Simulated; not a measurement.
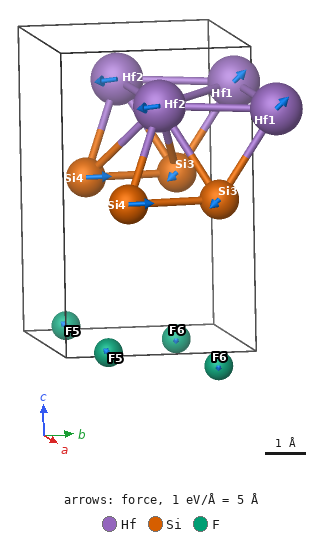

Starting geometry of a crystal of HfSiF (a generated structure, set up in P1) (coarse preliminary run) with the computed forces as blue arrows. The picture is a ball-and-stick view of the cell of the calculation, repeated 2 × 1 × 1 with one cell outlined, seen slightly off an axis.

The calculation used an electronic-structure code, DFT PBE, scalar-relativistic, plane waves, PAW. Settings: plane-wave cutoff 420 eV; k-point mesh 6 × 4 × 2; occupations gaussian; smearing width 0.1 eV; no spin polarisation; cell and atoms relaxed; force threshold 0.04 eV/Å; at most 70 steps.

### Is this structure relaxed? If not, where do the atoms go?

It isn't relaxed: the largest force vector, on Si atoms, is 0.13 eV/Å. The final displacements follow the starting forces only in part (cosine between the two patterns 0.59). The energy falls by 1.6 meV per atom in 4 accepted moves (5 points after the start). Largest force component: 0.12 eV/Å at the start, 0.0096 eV/Å at the end. The pressure goes from −0.02 to 0.00 GPa. At 1 point the geometry stayed and the basis and grid were re-selected for the new cell (energy shift of 0.1 meV per atom at most each time). The atom that moves furthest relative to the cell is Si4 (0.062 Å roughly along [3 1 0]). Largest moves by element: Si 0.062 Å, Hf 0.023 Å, F 0.021 Å. The volume changes by +0.2 %, with a 2.958 → 2.940 Å (−0.6 %), b 5.228 → 5.271 Å (+0.8 %), c 7.949 → 7.947 Å (0.0 %), α 93.5° → 93.7°, β 92.8° → 92.9°, γ 90.1° → 90.0°. Among the contacts that change: Hf2–Si4 2.984 → 2.924 Å, Hf2–Si3 2.855 → 2.886 Å, Si3–Si4 2.477 → 2.450 Å, Hf1–Hf2 3.008 → 3.031 Å. The space group stays P1 (No. 1). The run took 83 s on 1 thread of Intel(R) Xeon(R) Processor @ 2.70GHz, with other jobs on the host, peak memory 0.45 GiB.

Limits of the set-up: the k-point mesh is coarse for a cell with partly filled bands.
